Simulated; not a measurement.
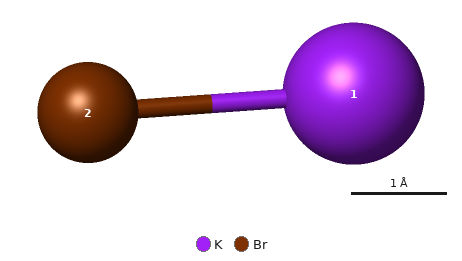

**Figure 1.** The input geometry (ball-and-stick view, seen at a tilt; atoms are numbered from 1 in the order of the input). Sticks mark near contacts.

**KBr: single-point calculation**

KBr, computed with PBE/pcseg-1, RKS.

## The input
```yaml
crystal:
  periodic: [false, false, false]
  atoms:
    - symbol: K
      position_ang: [-1.150620, 0.758840, -1.633320]
    - symbol: Br
      position_ang: [1.236200, -0.803190, -1.466050]
basis:
  gaussian:
    orbitals: pcseg-1.json
    ghost_atoms: [{symbol: C, position_ang: [-0.903630, 0.602640, 0.887980]}, {symbol: N, position_ang: [-0.003950, -0.008290, 1.268570]}, {symbol: H, position_ang: [0.806440, -0.541950, 1.505980]}]
hamiltonian:
  xc: {name: PBE}
```

Launch command:
```bash
dft run job.yaml --threads 1 --pin off --max-ram 2610MiB --events-out events.jsonl --progress --plain --runs-dir runs
```

## Output
```
Functional definition: PBE
  name "PBE"
  parameter kappa = 0.804
  parameter beta = 0.06672455060314922
  exchange = pbe_x(kappa = kappa, mu = beta*pi^2/3)
  correlation = pbe_c(beta = beta)
875 factors; their error is unknown
mean field evaluation 1: about -86346.0243 eV, gradient 1.9e1 eV
mean field evaluation 2: about -86338.4538 eV, gradient 4.8e1 eV
mean field evaluation 4: about -86347.3586 eV, gradient 2.1e0 eV
mean field evaluation 8: about -86347.3751 eV, gradient 7.3e-3 eV
mean field -86347.36202150 eV, -3173.2070259461 hartree, gradient 1.2e-5 eV, S^2 0.000000; 0 other end points of the search recorded, 0 dependent functions left out
reference -86347.36214296 eV, -3173.2070304095 hartree; 27, 27 occupied and 57, 57 virtual orbitals, 875 factors
Total energy: -86347.36214296 eV, -3173.2070304095 hartree
```

## Summary

| quantity | value |
| --- | --- |
| outcome | converged |
| total energy | −3173.207030 hartree |
| basis functions | 84 |
| SCF solution under orbital rotations | stable |
| hardware | 1 thread of Intel Xeon @ 2.70GHz, 189 GiB of memory available, shared host |
| wall time | 2.5 s |
| peak memory | 0.13 GiB |
